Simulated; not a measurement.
## Molecular dynamics, with input and output: ZrNH$_{3}$Cl$_{2}$F$_{2}$ (part 1 of 3)

ZrNH$_{3}$Cl$_{2}$F$_{2}$, computed with RKS B3LYP-D4/def2-SVP.

It belongs to a series of runs on one base structure; here: dynamics from the highest image of the converged band. Figures and captions count atoms from 1; the log counts them from 0 in places.

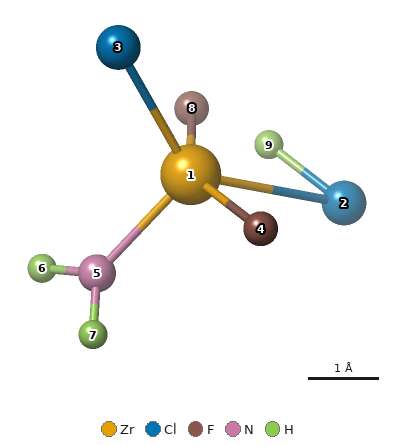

The structure as given in the input (ball-and-stick view, seen at a tilt; atoms are numbered from 1 in the order of the input). Sticks mark near contacts.

The input
```yaml
crystal:
  periodic: [false, false, false]
  atoms:
    - { symbol: Zr, position_ang: [0.271958, -0.363691, -0.017036] }
    - { symbol: Cl, position_ang: [-0.307888, -0.004716, 2.611864] }
    - { symbol: Cl, position_ang: [2.151186, -0.066074, -1.430637] }
    - { symbol: F, position_ang: [-0.713392, 1.239328, -0.297655] }
    - { symbol: "N", position_ang: [-0.952155, -1.727684, -0.812286] }
    - { symbol: H, position_ang: [-0.744407, -2.719047, -0.939235] }
    - { symbol: H, position_ang: [-1.853552, -1.516446, -1.242324] }
    - { symbol: F, position_ang: [1.334148, -1.58891, 1.335113] }
    - { symbol: H, position_ang: [0.694204, -1.038861, 2.253097] }
basis:
  gaussian: { orbitals: def2-SVP }
hamiltonian:
  xc: b3lyp
  dispersion: d4
md:
  timestep: 0.5
  n_steps: 200
  ensemble: nve
  temperature: 300.0
  initial_velocities: maxwell_boltzmann
  seed: 2195
```

Machine: 4 threads of Arm Neoverse V1, 24 GiB of memory available, shared host.

Command:
```bash
dft run input.yaml --threads 4 --pin off --max-ram 5120MiB --backend cpu --events-out ev --progress --plain --runs-dir out
```

The program's output
```
Engine: dft, aarch64-unknown-linux-gnu
Functional definition: B3LYP
  parameter a0 = 0.2
  parameter ax = 0.72
  parameter ac = 0.81
  exchange = (1 - a0 - ax)*slater_x + ax*b88_x + a0*exact_x
  correlation = (1 - ac)*vwn_rpa_c + ac*lyp_c
1294 factors; integrals over basis functions are off by at most 4.1e-4 eV
mean field evaluation 1: about -33283.4681 eV, gradient 7.6e1 eV
mean field evaluation 2: about -33211.0901 eV, gradient 2.0e2 eV
mean field evaluation 4: about -33294.0915 eV, gradient 1.3e1 eV
mean field evaluation 8: about -33294.4687 eV, gradient 4.4e-1 eV
mean field evaluation 16: about -33294.4692 eV, gradient 3.4e-5 eV
mean field -33294.46916633 eV, -1223.5491740607 hartree, gradient 3.5e-5 eV, S^2 0.000000; 0 other end points of the search recorded, 0 dependent functions left out
the calculation of the forces begins
reference -33294.46951922 eV, -1223.5491870292 hartree; 37, 37 occupied and 87, 87 virtual orbitals, 1294 factors
md step     0: t =     0.00 fs  T =   300.0 K  F+E_penalty+E_count = -33294.86022211 eV  E_kin = 0.271446 eV  conserved = -33294.58877611 eV  (29 SCF iters)
these checks for a lower state are left out or cut short: starts, cluster_reference, orbital_swaps, neighbouring_geometries, increment
1294 factors; integrals over basis functions are off by at most 4.0e-4 eV
mean field -33294.46738492 eV, -1223.5491085954 hartree, gradient 1.3e-5 eV, S^2 0.000000; 0 other end points of the search recorded, 0 dependent functions left out
the calculation of the forces begins
reference -33294.46773790 eV, -1223.5491215670 hartree; 37, 37 occupied and 87, 87 virtual orbitals, 1294 factors
md step     1: t =     0.50 fs  T =   297.8 K  F+E_penalty+E_count = -33294.85815540 eV  E_kin = 0.269435 eV  conserved = -33294.58872065 eV  (34 SCF iters, 3 dispersion substeps)
[... from here on the SCF iterations and repeated set-up lines of each step are left out, up to the last step ...]
md step     2: t =     1.00 fs  T =   292.3 K  F+E_penalty+E_count = -33294.85312503 eV  E_kin = 0.264520 eV  conserved = -33294.58860527 eV  (35 SCF iters, 3 dispersion substeps)
md step     3: t =     1.50 fs  T =   285.6 K  F+E_penalty+E_count = -33294.84688029 eV  E_kin = 0.258401 eV  conserved = -33294.58847883 eV  (35 SCF iters, 3 dispersion substeps)
md step     4: t =     2.00 fs  T =   279.6 K  F+E_penalty+E_count = -33294.84135739 eV  E_kin = 0.252966 eV  conserved = -33294.58839187 eV  (34 SCF iters, 3 dispersion substeps)
md step     5: t =     2.50 fs  T =   275.8 K  F+E_penalty+E_count = -33294.83789735 eV  E_kin = 0.249523 eV  conserved = -33294.58837453 eV  (35 SCF iters, 3 dispersion substeps)
md step     6: t =     3.00 fs  T =   274.5 K  F+E_penalty+E_count = -33294.83676958 eV  E_kin = 0.248343 eV  conserved = -33294.58842667 eV  (34 SCF iters, 3 dispersion substeps)
md step     7: t =     3.50 fs  T =   274.8 K  F+E_penalty+E_count = -33294.83716872 eV  E_kin = 0.248648 eV  conserved = -33294.58852029 eV  (34 SCF iters, 3 dispersion substeps)
md step     8: t =     4.00 fs  T =   275.2 K  F+E_penalty+E_count = -33294.83764234 eV  E_kin = 0.249029 eV  conserved = -33294.58861364 eV  (35 SCF iters, 3 dispersion substeps)
md step     9: t =     4.50 fs  T =   274.2 K  F+E_penalty+E_count = -33294.83674022 eV  E_kin = 0.248073 eV  conserved = -33294.58866740 eV  (35 SCF iters, 3 dispersion substeps)
md step    10: t =     5.00 fs  T =   270.7 K  F+E_penalty+E_count = -33294.83363244 eV  E_kin = 0.244975 eV  conserved = -33294.58865760 eV  (35 SCF iters, 3 dispersion substeps)
md step    11: t =     5.50 fs  T =   265.1 K  F+E_penalty+E_count = -33294.82848352 eV  E_kin = 0.239899 eV  conserved = -33294.58858446 eV  (35 SCF iters, 3 dispersion substeps)
md step    12: t =     6.00 fs  T =   258.6 K  F+E_penalty+E_count = -33294.82244120 eV  E_kin = 0.233967 eV  conserved = -33294.58847467 eV  (34 SCF iters, 3 dispersion substeps)
md step    13: t =     6.50 fs  T =   252.9 K  F+E_penalty+E_count = -33294.81720481 eV  E_kin = 0.228828 eV  conserved = -33294.58837698 eV  (35 SCF iters, 3 dispersion substeps)
md step    14: t =     7.00 fs  T =   249.7 K  F+E_penalty+E_count = -33294.81428251 eV  E_kin = 0.225943 eV  conserved = -33294.58833913 eV  (34 SCF iters, 3 dispersion substeps)
md step    15: t =     7.50 fs  T =   249.6 K  F+E_penalty+E_count = -33294.81425445 eV  E_kin = 0.225870 eV  conserved = -33294.58838482 eV  (34 SCF iters, 3 dispersion substeps)
md step    16: t =     8.00 fs  T =   251.9 K  F+E_penalty+E_count = -33294.81641719 eV  E_kin = 0.227920 eV  conserved = -33294.58849732 eV  (30 SCF iters, 3 dispersion substeps)
md step    17: t =     8.50 fs  T =   254.7 K  F+E_penalty+E_count = -33294.81904485 eV  E_kin = 0.230418 eV  conserved = -33294.58862657 eV  (34 SCF iters, 3 dispersion substeps)
md step    18: t =     9.00 fs  T =   255.8 K  F+E_penalty+E_count = -33294.82016249 eV  E_kin = 0.231449 eV  conserved = -33294.58871380 eV  (34 SCF iters, 3 dispersion substeps)
md step    19: t =     9.50 fs  T =   253.9 K  F+E_penalty+E_count = -33294.81844564 eV  E_kin = 0.229724 eV  conserved = -33294.58872160 eV  (34 SCF iters, 3 dispersion substeps)
md step    20: t =    10.00 fs  T =   248.8 K  F+E_penalty+E_count = -33294.81380007 eV  E_kin = 0.225151 eV  conserved = -33294.58864957 eV  (34 SCF iters, 3 dispersion substeps)
md step    21: t =    10.50 fs  T =   241.9 K  F+E_penalty+E_count = -33294.80737108 eV  E_kin = 0.218839 eV  conserved = -33294.58853253 eV  (34 SCF iters, 3 dispersion substeps)
md step    22: t =    11.00 fs  T =   235.0 K  F+E_penalty+E_count = -33294.80101076 eV  E_kin = 0.212589 eV  conserved = -33294.58842219 eV  (34 SCF iters, 3 dispersion substeps)
md step    23: t =    11.50 fs  T =   230.0 K  F+E_penalty+E_count = -33294.79647643 eV  E_kin = 0.208113 eV  conserved = -33294.58836347 eV  (34 SCF iters, 3 dispersion substeps)
md step    24: t =    12.00 fs  T =   228.1 K  F+E_penalty+E_count = -33294.79473027 eV  E_kin = 0.206355 eV  conserved = -33294.58837527 eV  (34 SCF iters, 3 dispersion substeps)
md step    25: t =    12.50 fs  T =   229.0 K  F+E_penalty+E_count = -33294.79563769 eV  E_kin = 0.207193 eV  conserved = -33294.58844502 eV  (34 SCF iters, 3 dispersion substeps)
md step    26: t =    13.00 fs  T =   231.7 K  F+E_penalty+E_count = -33294.79815356 eV  E_kin = 0.209616 eV  conserved = -33294.58853780 eV  (34 SCF iters, 3 dispersion substeps)
md step    27: t =    13.50 fs  T =   234.6 K  F+E_penalty+E_count = -33294.80086153 eV  E_kin = 0.212249 eV  conserved = -33294.58861285 eV  (27 SCF iters, 3 dispersion substeps)
md step    28: t =    14.00 fs  T =   236.5 K  F+E_penalty+E_count = -33294.80261299 eV  E_kin = 0.213974 eV  conserved = -33294.58863905 eV  (27 SCF iters, 3 dispersion substeps)
md step    29: t =    14.50 fs  T =   237.0 K  F+E_penalty+E_count = -33294.80301969 eV  E_kin = 0.214414 eV  conserved = -33294.58860523 eV  (27 SCF iters, 3 dispersion substeps)
md step    30: t =    15.00 fs  T =   236.6 K  F+E_penalty+E_count = -33294.80262777 eV  E_kin = 0.214103 eV  conserved = -33294.58852480 eV  (28 SCF iters, 3 dispersion substeps)
md step    31: t =    15.50 fs  T =   236.8 K  F+E_penalty+E_count = -33294.80269360 eV  E_kin = 0.214258 eV  conserved = -33294.58843553 eV  (28 SCF iters, 3 dispersion substeps)
md step    32: t =    16.00 fs  T =   239.0 K  F+E_penalty+E_count = -33294.80459539 eV  E_kin = 0.216211 eV  conserved = -33294.58838483 eV  (28 SCF iters, 3 dispersion substeps)
md step    33: t =    16.50 fs  T =   243.9 K  F+E_penalty+E_count = -33294.80909831 eV  E_kin = 0.220691 eV  conserved = -33294.58840755 eV  (28 SCF iters, 3 dispersion substeps)
md step    34: t =    17.00 fs  T =   251.2 K  F+E_penalty+E_count = -33294.81582715 eV  E_kin = 0.227323 eV  conserved = -33294.58850365 eV  (27 SCF iters, 3 dispersion substeps)
md step    35: t =    17.50 fs  T =   259.3 K  F+E_penalty+E_count = -33294.82327565 eV  E_kin = 0.234642 eV  conserved = -33294.58863385 eV  (27 SCF iters, 3 dispersion substeps)
md step    36: t =    18.00 fs  T =   266.0 K  F+E_penalty+E_count = -33294.82941403 eV  E_kin = 0.240676 eV  conserved = -33294.58873822 eV  (30 SCF iters, 3 dispersion substeps)
md step    37: t =    18.50 fs  T =   269.5 K  F+E_penalty+E_count = -33294.83261056 eV  E_kin = 0.243844 eV  conserved = -33294.58876705 eV  (34 SCF iters, 3 dispersion substeps)
md step    38: t =    19.00 fs  T =   269.3 K  F+E_penalty+E_count = -33294.83239850 eV  E_kin = 0.243693 eV  conserved = -33294.58870551 eV  (27 SCF iters, 3 dispersion substeps)
md step    39: t =    19.50 fs  T =   266.5 K  F+E_penalty+E_count = -33294.82971069 eV  E_kin = 0.241131 eV  conserved = -33294.58857960 eV  (27 SCF iters, 3 dispersion substeps)
md step    40: t =    20.00 fs  T =   263.1 K  F+E_penalty+E_count = -33294.82648449 eV  E_kin = 0.238042 eV  conserved = -33294.58844271 eV  (27 SCF iters, 3 dispersion substeps)
md step    41: t =    20.50 fs  T =   261.4 K  F+E_penalty+E_count = -33294.82484004 eV  E_kin = 0.236490 eV  conserved = -33294.58835026 eV  (27 SCF iters, 3 dispersion substeps)
md step    42: t =    21.00 fs  T =   262.9 K  F+E_penalty+E_count = -33294.82622016 eV  E_kin = 0.237885 eV  conserved = -33294.58833559 eV  (27 SCF iters, 3 dispersion substeps)
md step    43: t =    21.50 fs  T =   268.0 K  F+E_penalty+E_count = -33294.83086721 eV  E_kin = 0.242469 eV  conserved = -33294.58839810 eV  (27 SCF iters, 3 dispersion substeps)
md step    44: t =    22.00 fs  T =   275.5 K  F+E_penalty+E_count = -33294.83782207 eV  E_kin = 0.249314 eV  conserved = -33294.58850847 eV  (27 SCF iters, 3 dispersion substeps)
md step    45: t =    22.50 fs  T =   283.8 K  F+E_penalty+E_count = -33294.84537227 eV  E_kin = 0.256747 eV  conserved = -33294.58862500 eV  (34 SCF iters, 3 dispersion substeps)
md step    46: t =    23.00 fs  T =   290.7 K  F+E_penalty+E_count = -33294.85170647 eV  E_kin = 0.262996 eV  conserved = -33294.58871010 eV  (34 SCF iters, 3 dispersion substeps)
md step    47: t =    23.50 fs  T =   294.8 K  F+E_penalty+E_count = -33294.85551828 eV  E_kin = 0.266778 eV  conserved = -33294.58873986 eV  (34 SCF iters, 3 dispersion substeps)
md step    48: t =    24.00 fs  T =   295.8 K  F+E_penalty+E_count = -33294.85638867 eV  E_kin = 0.267679 eV  conserved = -33294.58870951 eV  (34 SCF iters, 3 dispersion substeps)
md step    49: t =    24.50 fs  T =   294.2 K  F+E_penalty+E_count = -33294.85486133 eV  E_kin = 0.266228 eV  conserved = -33294.58863346 eV  (34 SCF iters, 3 dispersion substeps)
md step    50: t =    25.00 fs  T =   291.4 K  F+E_penalty+E_count = -33294.85220262 eV  E_kin = 0.263661 eV  conserved = -33294.58854212 eV  (34 SCF iters, 3 dispersion substeps)
md step    51: t =    25.50 fs  T =   288.9 K  F+E_penalty+E_count = -33294.84991533 eV  E_kin = 0.261445 eV  conserved = -33294.58847046 eV  (34 SCF iters, 3 dispersion substeps)
md step    52: t =    26.00 fs  T =   288.2 K  F+E_penalty+E_count = -33294.84918432 eV  E_kin = 0.260741 eV  conserved = -33294.58844337 eV  (35 SCF iters, 3 dispersion substeps)
md step    53: t =    26.50 fs  T =   289.6 K  F+E_penalty+E_count = -33294.85048304 eV  E_kin = 0.262018 eV  conserved = -33294.58846519 eV  (27 SCF iters, 3 dispersion substeps)
md step    54: t =    27.00 fs  T =   292.9 K  F+E_penalty+E_count = -33294.85350164 eV  E_kin = 0.264982 eV  conserved = -33294.58852012 eV  (27 SCF iters, 3 dispersion substeps)
md step    55: t =    27.50 fs  T =   297.1 K  F+E_penalty+E_count = -33294.85739437 eV  E_kin = 0.268813 eV  conserved = -33294.58858124 eV  (27 SCF iters, 3 dispersion substeps)
md step    56: t =    28.00 fs  T =   301.3 K  F+E_penalty+E_count = -33294.86120575 eV  E_kin = 0.272583 eV  conserved = -33294.58862230 eV  (29 SCF iters, 3 dispersion substeps)
md step    57: t =    28.50 fs  T =   304.7 K  F+E_penalty+E_count = -33294.86428518 eV  E_kin = 0.275657 eV  conserved = -33294.58862859 eV  (27 SCF iters, 3 dispersion substeps)
md step    58: t =    29.00 fs  T =   307.1 K  F+E_penalty+E_count = -33294.86651691 eV  E_kin = 0.277914 eV  conserved = -33294.58860337 eV  (27 SCF iters, 3 dispersion substeps)
md step    59: t =    29.50 fs  T =   309.1 K  F+E_penalty+E_count = -33294.86826177 eV  E_kin = 0.279694 eV  conserved = -33294.58856772 eV  (27 SCF iters, 3 dispersion substeps)
md step    60: t =    30.00 fs  T =   311.1 K  F+E_penalty+E_count = -33294.87003566 eV  E_kin = 0.281488 eV  conserved = -33294.58854768 eV  (27 SCF iters, 3 dispersion substeps)
md step    61: t =    30.50 fs  T =   313.4 K  F+E_penalty+E_count = -33294.87211636 eV  E_kin = 0.283558 eV  conserved = -33294.58855789 eV  (27 SCF iters, 3 dispersion substeps)
md step    62: t =    31.00 fs  T =   315.8 K  F+E_penalty+E_count = -33294.87432416 eV  E_kin = 0.285731 eV  conserved = -33294.58859278 eV  (27 SCF iters, 3 dispersion substeps)
md step    63: t =    31.50 fs  T =   317.7 K  F+E_penalty+E_count = -33294.87610983 eV  E_kin = 0.287479 eV  conserved = -33294.58863068 eV  (27 SCF iters, 5 dispersion substeps)
md step    64: t =    32.00 fs  T =   318.6 K  F+E_penalty+E_count = -33294.87688868 eV  E_kin = 0.288242 eV  conserved = -33294.58864636 eV  (27 SCF iters, 5 dispersion substeps)
md step    65: t =    32.50 fs  T =   318.1 K  F+E_penalty+E_count = -33294.87643273 eV  E_kin = 0.287810 eV  conserved = -33294.58862307 eV  (27 SCF iters, 5 dispersion substeps)
md step    66: t =    33.00 fs  T =   316.7 K  F+E_penalty+E_count = -33294.87512986 eV  E_kin = 0.286570 eV  conserved = -33294.58856030 eV  (27 SCF iters, 5 dispersion substeps)
md step    67: t =    33.50 fs  T =   315.5 K  F+E_penalty+E_count = -33294.87398294 eV  E_kin = 0.285506 eV  conserved = -33294.58847737 eV  (27 SCF iters, 5 dispersion substeps)
md step    68: t =    34.00 fs  T =   316.0 K  F+E_penalty+E_count = -33294.87429684 eV  E_kin = 0.285886 eV  conserved = -33294.58841093 eV  (27 SCF iters, 5 dispersion substeps)
md step    69: t =    34.50 fs  T =   319.1 K  F+E_penalty+E_count = -33294.87710260 eV  E_kin = 0.288700 eV  conserved = -33294.58840267 eV  (27 SCF iters, 5 dispersion substeps)
md step    70: t =    35.00 fs  T =   325.0 K  F+E_penalty+E_count = -33294.88252035 eV  E_kin = 0.294043 eV  conserved = -33294.58847752 eV  (27 SCF iters, 5 dispersion substeps)
md step    71: t =    35.50 fs  T =   332.4 K  F+E_penalty+E_count = -33294.88940251 eV  E_kin = 0.300782 eV  conserved = -33294.58862051 eV  (34 SCF iters, 5 dispersion substeps)
md step    72: t =    36.00 fs  T =   339.1 K  F+E_penalty+E_count = -33294.89558674 eV  E_kin = 0.306814 eV  conserved = -33294.58877274 eV  (34 SCF iters, 5 dispersion substeps)
md step    73: t =    36.50 fs  T =   342.6 K  F+E_penalty+E_count = -33294.89880786 eV  E_kin = 0.309953 eV  conserved = -33294.58885473 eV  (34 SCF iters, 5 dispersion substeps)
md step    74: t =    37.00 fs  T =   341.6 K  F+E_penalty+E_count = -33294.89789828 eV  E_kin = 0.309087 eV  conserved = -33294.58881142 eV  (34 SCF iters, 5 dispersion substeps)
md step    75: t =    37.50 fs  T =   337.0 K  F+E_penalty+E_count = -33294.89360738 eV  E_kin = 0.304958 eV  conserved = -33294.58864988 eV  (34 SCF iters, 5 dispersion substeps)
md step    76: t =    38.00 fs  T =   331.6 K  F+E_penalty+E_count = -33294.88847032 eV  E_kin = 0.300026 eV  conserved = -33294.58844474 eV  (27 SCF iters, 5 dispersion substeps)
md step    77: t =    38.50 fs  T =   328.6 K  F+E_penalty+E_count = -33294.88566143 eV  E_kin = 0.297361 eV  conserved = -33294.58830016 eV  (30 SCF iters, 5 dispersion substeps)
md step    78: t =    39.00 fs  T =   330.6 K  F+E_penalty+E_count = -33294.88741501 eV  E_kin = 0.299126 eV  conserved = -33294.58828875 eV  (27 SCF iters, 5 dispersion substeps)
md step    79: t =    39.50 fs  T =   337.6 K  F+E_penalty+E_count = -33294.89391715 eV  E_kin = 0.305506 eV  conserved = -33294.58841153 eV  (28 SCF iters, 5 dispersion substeps)
md step    80: t =    40.00 fs  T =   347.8 K  F+E_penalty+E_count = -33294.90327195 eV  E_kin = 0.314667 eV  conserved = -33294.58860475 eV  (27 SCF iters, 5 dispersion substeps)
md step    81: t =    40.50 fs  T =   357.7 K  F+E_penalty+E_count = -33294.91245592 eV  E_kin = 0.323674 eV  conserved = -33294.58878228 eV  (35 SCF iters, 5 dispersion substeps)
md step    82: t =    41.00 fs  T =   364.5 K  F+E_penalty+E_count = -33294.91864391 eV  E_kin = 0.329766 eV  conserved = -33294.58887820 eV  (35 SCF iters, 5 dispersion substeps)
md step    83: t =    41.50 fs  T =   366.3 K  F+E_penalty+E_count = -33294.92025747 eV  E_kin = 0.331391 eV  conserved = -33294.58886630 eV  (34 SCF iters, 5 dispersion substeps)
md step    84: t =    42.00 fs  T =   363.2 K  F+E_penalty+E_count = -33294.91740989 eV  E_kin = 0.328652 eV  conserved = -33294.58875814 eV  (34 SCF iters, 5 dispersion substeps)
md step    85: t =    42.50 fs  T =   357.2 K  F+E_penalty+E_count = -33294.91175108 eV  E_kin = 0.323159 eV  conserved = -33294.58859178 eV  (27 SCF iters, 5 dispersion substeps)
md step    86: t =    43.00 fs  T =   350.8 K  F+E_penalty+E_count = -33294.90586816 eV  E_kin = 0.317447 eV  conserved = -33294.58842128 eV  (26 SCF iters, 5 dispersion substeps)
```

Cost: the B3LYP-D4/def2-SVP dynamics run behind this (9 atoms in its input) took 8.7 min of wall time on 4 threads of Arm Neoverse V1. The machine was shared with other jobs. The program was a development build.
